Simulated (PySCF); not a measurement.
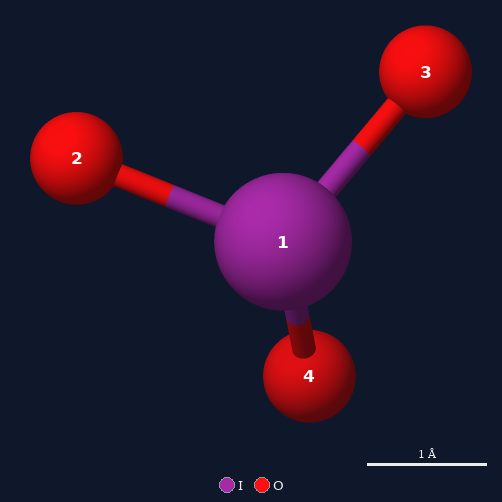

Numbered structure. Charge −1, singlet. The computed structure is the end point of a PBE/def2-SVPD with core potentials optimisation.

Which atoms are bonded, and how long are the bonds?

```tsv
bond	length (Å)
I1–O2	1.882
I1–O3	1.882
I1–O4	1.882
```

Cost: the run behind this (4 atoms in its input) took 14 s of wall time on 4 threads (processor not recorded).
